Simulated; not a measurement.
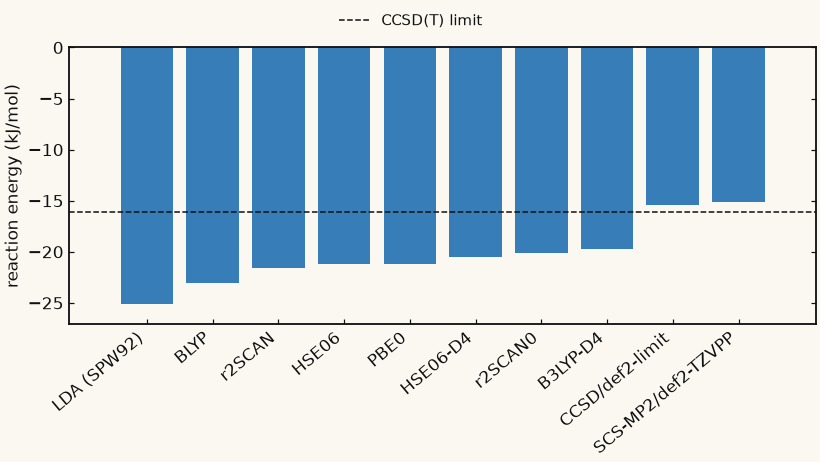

Electronic reaction energy of CH₇BN₂ (CB(N)N) + AlBH₃F (F[BH][AlH2]) → CH₅AlBF (C[B](F)[AlH2]) + BN₂H₅ (NBN) (SMILES in brackets) at several levels (functionals in def2-TZVPP unless a basis is named), isolated molecules at PBE0-D4 triple-zeta geometries, minima by their frequencies, no zero-point or thermal terms. The line is frozen-core CCSD(T) at the basis limit (MP2 extrapolated from triple and quadruple zeta, plus CCSD(T) less MP2 in a smaller set). No dispersion term is added to BLYP, r2SCAN, HSE06, PBE0 and r2SCAN0. The distance of SCS-MP2/def2-TZVPP to the limit includes basis error.

### What range do the values span, the line included?

From −25.1 kJ/mol (LDA (SPW92)) to −15.1 kJ/mol (SCS-MP2/def2-TZVPP).

### Give the values.

```tsv
level	kJ/mol	less CCSD(T) limit
LDA (SPW92)	−25.1	−9.0
BLYP	−23.0	−6.9
r2SCAN	−21.5	−5.4
HSE06	−21.2	−5.1
PBE0	−21.2	−5.0
HSE06-D4	−20.5	−4.4
r2SCAN0	−20.1	−4.0
B3LYP-D4	−19.7	−3.6
CCSD/def2-limit	−15.4	0.7
SCS-MP2/def2-TZVPP	−15.1	1.0
CCSD(T) limit	−16.1	0.0
```
